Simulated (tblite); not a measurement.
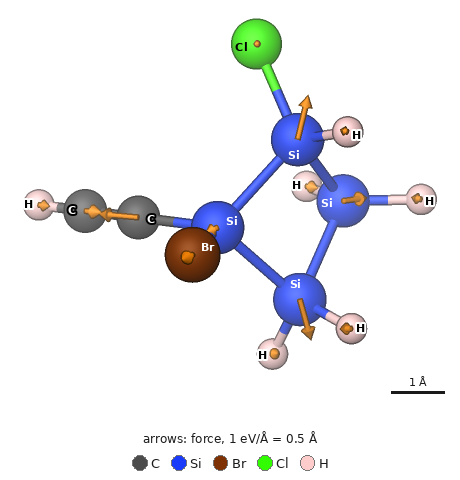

Starting geometry of C2H6BrClSi4 with the computed forces as orange arrows. The picture is a ball-and-stick view, seen at a tilt.

Method: tblite 0.8.0, GFN2-xTB geometry optimisation, gas phase. 

Is this structure relaxed? If not, where do the atoms go?

It isn't relaxed: the largest force vector, on a Si atom, is 1.77 eV/Å. The final displacements have little in common with the starting forces (cosine between the two patterns 0.10). The atom that moves furthest after the best rigid fit is an H atom (1.98 Å). Largest moves by element: H 1.98 Å, Cl 1.38 Å, C 0.94 Å, Si 0.83 Å, Br 0.44 Å. Near-neighbour distances that change, for instance: Si–Si 2.270 → 2.377 Å, Si–Si 2.282 → 2.386 Å, Br–Si 2.200 → 2.299 Å, Si–Si 2.291 → 2.369 Å. Bond angles that change, for instance: C–Si–Br 112.1° → 100.5°, Si–Si–H 113.4° → 124.6°, C–Si–Si 113.2° → 123.9°. Among other motions, torsion angles change about Si–Si by about 45°, Si–Si by about 45°, Si–Si by about 40°. The energy falls by 62.3 kJ/mol in 102 geometry steps.

Cost: the GFN2-xTB geometry optimisation behind this (14 atoms in its input) needed 2.7 s of wall time on one thread of Arm Neoverse N1, with a peak memory of 0.18 GiB. The host was shared, so the time is rough.
